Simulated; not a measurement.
# CsPbCl3 (model cell, started as cubic perovskite with Pb in the octahedra): following an unstable mode, part 2 of 3

Wanted: the energy along a soft mode of CsPbCl3 (model cell, started as cubic perovskite with Pb in the octahedra) and the structure at the end.

DFT PBE, scalar-relativistic, plane waves, PAW; PAW set soft_1.

So far, highest frequency on the path or at a solved wavevector (cm⁻¹): step 2 (the dispersion) 248. Also lowest frequency on the path (cm⁻¹): step 2 -43.7.

## (6) Relaxing from the distorted cell

Starting from the lowest point found, all atoms and the cell are let go, so that strain and other modes of the same symmetry can join in.

File input.yaml:

```yaml
crystal:
  lattice:
    - [-5.7354216158, 0.0, 0.0]
    - [0.0, -5.7354216158, -5.7354216158]
    - [0.0, -5.7354216158, 5.7354216158]
  atoms:
    - { symbol: Cs, position: [0.0, 0.5, 0.5] }
    - { symbol: Cs, position: [0.0, 0.0, 0.0] }
    - { symbol: Pb, position: [0.5, 0.0, 0.5] }
    - { symbol: Pb, position: [0.5, 0.5, 0.0] }
    - { symbol: Cl, position: [0.5, 0.3023065295, 0.3023065295] }
    - { symbol: Cl, position: [0.5, 0.6976934705, 0.6976934705] }
    - { symbol: Cl, position: [0.5, 0.1976934705, 0.8023065295] }
    - { symbol: Cl, position: [0.5, 0.8023065295, 0.1976934705] }
    - { symbol: Cl, position: [0.0, 0.0, 0.5] }
    - { symbol: Cl, position: [0.0, 0.5, 0.0] }
kpoints:
  mp_grid: { grid: [6, 4, 4] }
hamiltonian:
  xc: pbe
  pseudopotentials: { kind: paw, paw: { folder: soft_1 } }
scf:
  occupations: { method: fixed }
output:
  forces: true
  stress: true
  eigenvalues: true
relax:
  adjacent_minimum: "off"
  f_tol: 0.002
  max_steps: 120
  cell: { stress_tol: 0.03 }
```

The run is started by

```sh
$ dft run input.yaml --threads 8 --pin off --max-ram 16384MiB --backend cpu --events-out ev --progress --plain --runs-dir out
```

Numbers of over 12 decimals in the logs are rounded to 6 here.

Output:

```text
[...]
Crystal: 10 atoms, lattice volume = 377.334 Å³
Basis set: ecut = 420 eV, 7419 PW (Γ), exchange–correlation on 80×120×120 points (8 copies of the dense FFT grid, shifted against one another)
Bands: 54, of which v1, the nominal top of the filled ones, is band 44 counted from 1 (43 counted from 0)
Symmetry: 16 space group operations
[...]
k-points: 24 of 96
[...]
SCF iter   1: F=—  HF=-41654.151999 eV  |F-HF|=—  |Δ(HF+E_count)|=         —  Δρ=2.27e-2  dr2=4.69e0  ethr=3.10e-3  ⟨swp⟩=5.8  Hψ=4776  notcnv=0  defer=164
[...]
SCF iter   8: F=-41651.888078 eV  HF=-41651.888078 eV  |F-HF|=2.28e-8  |Δ(HF+E_count)|=   1.01e-6  Δρ=2.31e-6  dr2=3.05e-8  ethr=1.14e-10  ⟨swp⟩=20.4  Hψ=9461  notcnv=0
SCF 1 converged in 8 iterations: F = -41651.888078 eV  dr2 = 3.05e-8
[...]
relax step   1: F+E_penalty+E_count = -41651.88807778 eV  Δ(F+E_penalty+E_count) = +0.000e0 eV  max|allowed force component| = 1.354e-2 eV/Å  Δτ_max = 0.0000 Å  P = -0.385 GPa  Ω = 377.334 Å³  (8 SCF iters, dr2 threshold 1.00e-7 eV, accepted)
Crystal: 10 atoms, lattice volume = 372.832 Å³
Basis set: ecut = 420 eV, 7363 PW (Γ), exchange–correlation on 80×120×120 points (8 copies of the dense FFT grid, shifted against one another)
[...]
iter 1 solved again at ethr=1.25e-6 eV; its pass at ethr=3.10e-3 eV (dr2=1.10e-3 eV) is discarded
[...]
SCF iter   5: F=-41651.906448 eV  HF=-41651.906448 eV  |F-HF|=5.90e-8  |Δ(HF+E_count)|=   1.05e-6  Δρ=4.11e-6  dr2=7.44e-8  ethr=1.14e-9  ⟨swp⟩=15.0  Hψ=7985  notcnv=0
SCF 2 converged in 5 iterations: F = -41651.906448 eV  dr2 = 7.44e-8
[...]
relax step   2: F+E_penalty+E_count = -41651.90644834 eV  Δ(F+E_penalty+E_count) = -1.837e-2 eV  max|allowed force component| = 2.620e-3 eV/Å  Δτ_max = 0.0060 Å  P = -0.165 GPa  Ω = 372.832 Å³  energy of the carried Pulay correction = +2.044e-4 eV  (5 SCF iters, dr2 threshold 1.00e-6 eV, accepted)
Crystal: 10 atoms, lattice volume = 368.767 Å³
Basis set: ecut = 420 eV, 7243 PW (Γ), exchange–correlation on 80×120×120 points (8 copies of the dense FFT grid, shifted against one another)
[...]
SCF iter   5: F=-41651.915100 eV  HF=-41651.915099 eV  |F-HF|=2.72e-7  |Δ(HF+E_count)|=   1.41e-6  Δρ=7.51e-6  dr2=1.90e-7  ethr=3.00e-10  ⟨swp⟩=14.8  Hψ=9310  notcnv=0
SCF 3 converged in 5 iterations: F = -41651.915100 eV  dr2 = 1.90e-7
relax step   3: F+E_penalty+E_count = -41651.91509961 eV  Δ(F+E_penalty+E_count) = -8.651e-3 eV  max|allowed force component| = 1.782e-2 eV/Å  Δτ_max = 0.0264 Å  P = +0.018 GPa  Ω = 368.767 Å³  energy of the carried Pulay correction = +3.926e-4 eV  (5 SCF iters, dr2 threshold 2.64e-7 eV, accepted)
[...]
relax step   4: F+E_penalty+E_count = -41651.91613291 eV  Δ(F+E_penalty+E_count) = -1.033e-3 eV  max|allowed force component| = 7.998e-3 eV/Å  Δτ_max = 0.0218 Å  P = +0.012 GPa  Ω = 368.364 Å³  energy of the carried Pulay correction = +4.114e-4 eV  (6 SCF iters, dr2 threshold 1.98e-8 eV, accepted)
[...]
relax step   5: F+E_penalty+E_count = -41651.91637816 eV  Δ(F+E_penalty+E_count) = -2.452e-4 eV  max|allowed force component| = 7.855e-4 eV/Å  Δτ_max = 0.0179 Å  P = -0.002 GPa  Ω = 368.167 Å³  energy of the carried Pulay correction = +4.206e-4 eV  (6 SCF iters, dr2 threshold 4.00e-9 eV, accepted)
Basis set: ecut = 420 eV, 7211 PW (Γ), exchange–correlation on 80×108×108 points (8 copies of the dense FFT grid, shifted against one another)
[...]
SCF iter   5: F=-41651.915987 eV  HF=-41651.915987 eV  |F-HF|=9.46e-11  |Δ(HF+E_count)|=  1.53e-10  Δρ=5.05e-8  dr2=3.53e-12  ethr=1.00e-12  ⟨swp⟩=20.0  Hψ=9058  notcnv=0
SCF 6 converged in 5 iterations: F = -41651.915987 eV  dr2 = 3.53e-12
relax step   6: F+E_penalty+E_count = -41651.91598745 eV  Δ(F+E_penalty+E_count) = +3.907e-4 eV  max|allowed force component| = 7.812e-4 eV/Å  Δτ_max = 0.0000 Å  P = -0.003 GPa  Ω = 368.167 Å³  stress off target by 3.51e-3 GPa  SCF on the basis re-selected at this cell (its energy is not comparable with the rows above)  (5 SCF iters)
basis re-selected at this cell: Δ(F+E_penalty+E_count) = +3.907e-4 eV, ΔP = -0.001 GPa vs the last step (what re-selecting the basis moved, of the pressure what is left beyond the Pulay correction that the steps carried, after the strain that the cell walked since its last selection, with what the two solves' SCF thresholds leave and, on support functions, any second-order correction that the steps lacked; it is no measure of the basis error at this ecutwfc). The dense FFT grid was sized anew with the basis: this SCF ran on 40×54×54 points, the steps before it on 40×60×60, so part of this shift can come from that change (see relax.cell in the input reference). [rest of the remark cut]
SCF converged after 5 iterations
Free energy (F): -41651.915987 eV
[...]
Internal energy: -41651.915987 eV  (E = F + TS)
E sigma→0 (E₀):  -41651.915987 eV
Fermi energy:    3.034654 eV
[...]
--- Forces (eV/Å), atoms counted from 1 ---
  atom   1  Cs     0.00000000    -0.00000000     0.00000000
  atom   2  Cs     0.00000000    -0.00000000    -0.00000000
  atom   3  Pb     0.00000000     0.00000000     0.00000000
  atom   4  Pb     0.00000000     0.00000000     0.00000000
  atom   5  Cl     0.00000000     0.00078123     0.00000000
  atom   6  Cl    -0.00000000    -0.00078123    -0.00000000
  atom   7  Cl     0.00000000     0.00000000    -0.00078123
  atom   8  Cl    -0.00000000    -0.00000000     0.00078123
  atom   9  Cl     0.00000000     0.00000000     0.00000000
  atom  10  Cl     0.00000000     0.00000000    -0.00000000
  max |Σ_I F_I| component: 9.55e-19 eV/Å
--- Stress (GPa, compression-positive) ---
       -0.001771      -0.000000       0.000000
       -0.000000      -0.003508      -0.000000
        0.000000      -0.000000      -0.003508
  P = ⅓ Tr σ = -0.0029 GPa (-0.029 kbar)
--- Band table (eV; the first three rows and the last of 24) ---
  k-point 0: bands = [... 40 lower, 1.3355, 1.3355, 1.4347, 2.4133, 6.0657, 6.0657, 7.2190, 8.0996, ... 6 higher]
  k-point 1: bands = [... 40 lower, 1.2445, 1.3285, 1.5114, 2.0460, 6.4194, 6.5267, 7.5001, 8.2119, ... 6 higher]
  k-point 2: bands = [... 40 lower, 1.2442, 1.2442, 1.5849, 1.5849, 7.2825, 7.2825, 7.4546, 7.4546, ... 6 higher]
  k-point 23: bands = [... 40 lower, 1.4499, 1.4499, 2.3913, 2.3913, 5.8651, 5.8651, 5.9780, 5.9780, ... 6 higher]
--- Relaxed structure (5 steps of the walk, 5 accepted, 1 SCFs on fresh bases) ---
  F+E_penalty+E_count = -41651.91598745 eV   max|allowed force component| = 7.812e-4 eV/Å   (the final SCF, on the basis selected at the relaxed cell)
  cell:  # Å, volume = 368.1673 Å³
    - [-5.800835, 0, 0]
    - [0, -5.633293, -5.633293]
    - [0, -5.633293, 5.633293]
  atoms:
    - { symbol: Cs, position: [0, 0.5, 0.5] }
    - { symbol: Cs, position: [0, 0, 0] }
    - { symbol: Pb, position: [0.5, 0.0, 0.5] }
    - { symbol: Pb, position: [0.5, 0.5, 0.0] }
    - { symbol: Cl, position: [0.5, 0.308599, 0.308599] }
    - { symbol: Cl, position: [0.5, 0.691401, 0.691401] }
    - { symbol: Cl, position: [0.5, 0.191401, 0.808599] }
    - { symbol: Cl, position: [0.5, 0.808599, 0.191401] }
    - { symbol: Cl, position: [0, 0.0, 0.5] }
    - { symbol: Cl, position: [0, 0.5, 0.0] }
```

Wall time 30 s (8 threads of Arm Neoverse V1, shared host); peak memory 1.4 GiB; 3.8 min of CPU time.

Step by step:

```tsv
step	energy less that of the first step (eV)	largest force component (eV/Å)	pressure (GPa)	volume (Å³)
1	0.0000	0.0135	-0.38	377.33
2	-0.0184	0.0026	-0.17	372.83
3	-0.0270	0.0178	0.02	368.77
4	-0.0281	0.0080	0.01	368.36
5	-0.0283	0.0008	0.00	368.17
6*	-0.0279	0.0008	0.00	368.17
```

Relaxation steps marked * repeat the geometry before them on a plane-wave basis chosen anew for their cell, so energy and pressure can jump there.

Forces are held to the 16 operations that the run works with; a distortion that breaks them can't arise in this run.

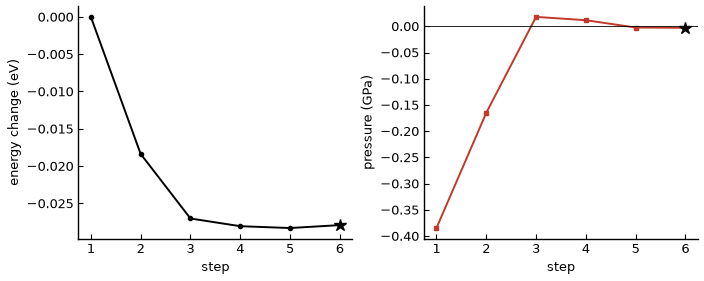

Energy and pressure along the relaxation. Stars mark steps on a basis chosen anew.

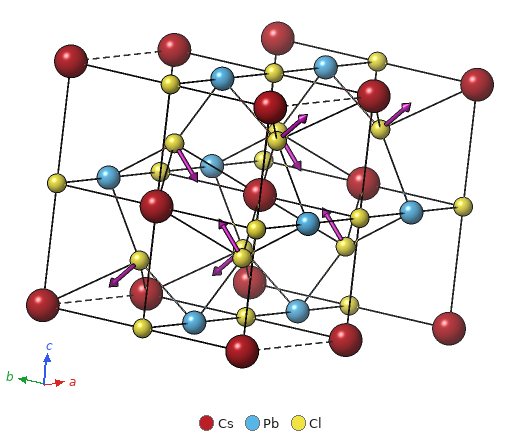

Displacements in the relaxation, exaggerated, measured against the changing cell; the longest in the cell stands for 0.07 Å. 2×1×1 cells are drawn. Some periodic images of atoms are drawn too.

```tsv
cell as run	before	after	change
a (Å)	5.735	5.801	+1.1 %
b (Å)	8.111	7.967	-1.8 %
c (Å)	8.111	7.967	-1.8 %
volume (Å³/atom)	37.73	36.82	-2.4 %
```

The atoms that moved most (Å, as changes of fractional coordinates times the final cell):

```tsv
atom	dx	dy	dz	length
Cl6	0.000	0.071	0.000	0.071
Cl7	0.000	0.000	0.071	0.071
Cl8	0.000	0.000	-0.071	0.071
Cl5	0.000	-0.071	0.000	0.071
```

Final coordinates:

```cif
data_structure
_symmetry_space_group_name_H-M 'P 1'
_symmetry_Int_Tables_number 1
_cell_length_a 5.8008
_cell_length_b 7.9667
_cell_length_c 7.9667
_cell_angle_alpha 90.000
_cell_angle_beta 90.000
_cell_angle_gamma 90.000
_cell_volume 368.17
loop_
_atom_site_label
_atom_site_type_symbol
_atom_site_fract_x
_atom_site_fract_y
_atom_site_fract_z
_atom_site_occupancy
Cs1 Cs 0.00000 0.50000 0.50000 1
Cs2 Cs 0.00000 0.00000 0.00000 1
Pb3 Pb 0.50000 0.00000 0.50000 1
Pb4 Pb 0.50000 0.50000 0.00000 1
Cl5 Cl 0.50000 0.30860 0.30860 1
Cl6 Cl 0.50000 0.69140 0.69140 1
Cl7 Cl 0.50000 0.19140 0.80860 1
Cl8 Cl 0.50000 0.80860 0.19140 1
Cl9 Cl 0.00000 0.00000 0.50000 1
Cl10 Cl 0.00000 0.50000 0.00000 1
```

Numbers from this step:

- pressure: -0.002929 GPa
- gap on the k-mesh: 2.393 eV
- volume per atom: 36.82 Å³

The distorted start has space group P4/mbm; the relaxation ends in P4/mbm.

## (7) The new phase in its own primitive cell

The relaxed structure is symmetrised, reduced to its primitive cell and relaxed tightly, as its phonons need.

File input.yaml:

```yaml
crystal:
  lattice:
    - [7.9666799588, 0.0, 0.0]
    - [0.0, 7.9666799588, 0.0]
    - [0.0, 0.0, 5.8008351504]
  atoms:
    - { symbol: Cs, position: [0.5, 0.0, 0.0] }
    - { symbol: Cs, position: [0.0, 0.5, 0.0] }
    - { symbol: Pb, position: [0.0, 0.0, 0.5] }
    - { symbol: Pb, position: [0.5, 0.5, 0.5] }
    - { symbol: Cl, position: [0.3085991249, 0.8085991249, 0.5] }
    - { symbol: Cl, position: [0.6914008751, 0.1914008751, 0.5] }
    - { symbol: Cl, position: [0.1914008751, 0.3085991249, 0.5] }
    - { symbol: Cl, position: [0.8085991249, 0.6914008751, 0.5] }
    - { symbol: Cl, position: [0.0, 0.0, 0.0] }
    - { symbol: Cl, position: [0.5, 0.5, 0.0] }
kpoints:
  mp_grid: { grid: [4, 4, 6] }
hamiltonian:
  xc: pbe
  pseudopotentials: { kind: paw, paw: { folder: soft_1 } }
scf:
  occupations: { method: fixed }
output:
  forces: true
  stress: true
  eigenvalues: true
relax:
  adjacent_minimum: "off"
  f_tol: 0.001
  max_steps: 60
  cell: { stress_tol: 0.01 }
```

Output:

```text
[...]
Crystal: 10 atoms, lattice volume = 368.167 Å³
Basis set: ecut = 420 eV, 7211 PW (Γ), exchange–correlation on 108×108×80 points (8 copies of the dense FFT grid, shifted against one another)
Bands: 54, of which v1, the nominal top of the filled ones, is band 44 counted from 1 (43 counted from 0)
Symmetry: 16 space group operations
[...]
k-points: 24 of 96
[...]
- { symbol: Cs, position: [0.0, 0.500000, 0.0] }
    - { symbol: Pb, position: [0.0, 0.0, 0.5] }
    - { symbol: Pb, position: [0.500000, 0.500000, 0.5] }
    - { symbol: Cl, position: [0.308599, 0.808599, 0.5] }
    - { symbol: Cl, position: [0.691401, 0.191401, 0.5] }
    - { symbol: Cl, position: [0.191401, 0.308599, 0.5] }
    - { symbol: Cl, position: [0.808599, 0.691401, 0.5] }
    - { symbol: Cl, position: [0.0, 0.0, 0.0] }
    - { symbol: Cl, position: [0.500000, 0.500000, 0.0] }
[key lines of the parts left out:]
SCF converged after 8 iterations
Free energy (F): -41651.915987 eV
Fermi energy:    3.034654 eV
P = ⅓ Tr σ = -0.0029 GPa (-0.029 kbar)
```

The job ended after 12 s (8 threads; peak memory 1.3 GiB).

Little changed from the start: no atom moved by 0.005 Å and no cell edge by 0.1 %.

Numbers from this step:

```
direct gap on mesh : 2.393 eV
```

The largest force component left is 0.55 meV/Å and the pressure is -0.003 GPa, within the tolerances set. The cell now holds 36.82 Å³/atom.

(Continued in part 3 of 3.)

[Logs are printed without paths, hosts, clocks, repeated set-up lines and the standing remarks that a program may print on its own settings, such as how far it seeks lower states.]

[Hosts, paths, dates, database ids (printed as entryN), source tags and the programs' standing remarks are cut or masked in the printed files.]
